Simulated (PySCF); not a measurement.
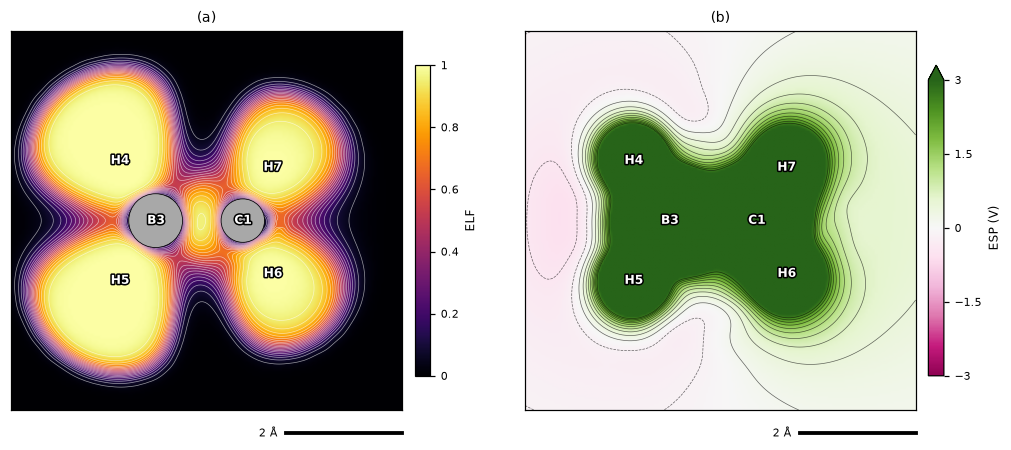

*CH₆AlB. (a) electron localisation function; (b) electrostatic potential on the plane of atoms H4, B3 and H5. Grey discs cover the atomic cores in the ELF map.*

Geometry: PBE0-D4/def2-SVP.

Theory: PySCF, Gaussian-basis quantum chemistry of an isolated molecule with PySCF, energy and nuclear gradient, functional PBE0.

```json
{"atom": "C", "x (Å)": "-0.5976", "y (Å)": "-0.5547", "z (Å)": "-0.7205"}
{"atom": "Al", "x (Å)": "-2.5262", "y (Å)": "-0.9195", "z (Å)": "-0.4309"}
{"atom": "B", "x (Å)": "-0.0221", "y (Å)": "-1.9286", "z (Å)": "-1.0110"}
{"atom": "H", "x (Å)": "0.3399", "y (Å)": "-2.6545", "z (Å)": "-0.1087"}
{"atom": "H", "x (Å)": "-0.0041", "y (Å)": "-2.3692", "z (Å)": "-2.1413"}
{"atom": "H", "x (Å)": "-0.6129", "y (Å)": "0.1581", "z (Å)": "-1.5615"}
{"atom": "H", "x (Å)": "-0.3028", "y (Å)": "-0.0956", "z (Å)": "0.2380"}
{"atom": "H", "x (Å)": "-3.5318", "y (Å)": "-0.8043", "z (Å)": "-1.6541"}
{"atom": "H", "x (Å)": "-3.0475", "y (Å)": "-1.2309", "z (Å)": "1.0359"}
```

What does the map show?

The plane passes through C, B and H nuclei.
C–B (1.52 Å): the ELF peaks at about 0.95 between the atoms (localised, covalent bonding).
C–H (1.10 Å): the ELF climbs to about 1 towards the hydrogen, as it does in any bond to H (an ordinary covalent bond to hydrogen).
B–H (1.21 Å): the ELF climbs to about 1 towards the hydrogen: an ordinary covalent bond to hydrogen.
Outside the dense part of the molecule the potential is most negative (−0.6 V) near H4.

Run time: the PySCF run behind this (9 atoms in its input) took 22 s of wall time on 2 threads of Intel Xeon Platinum 8259CL (Skylake/Cascade Lake). The host was shared, so the time is rough.
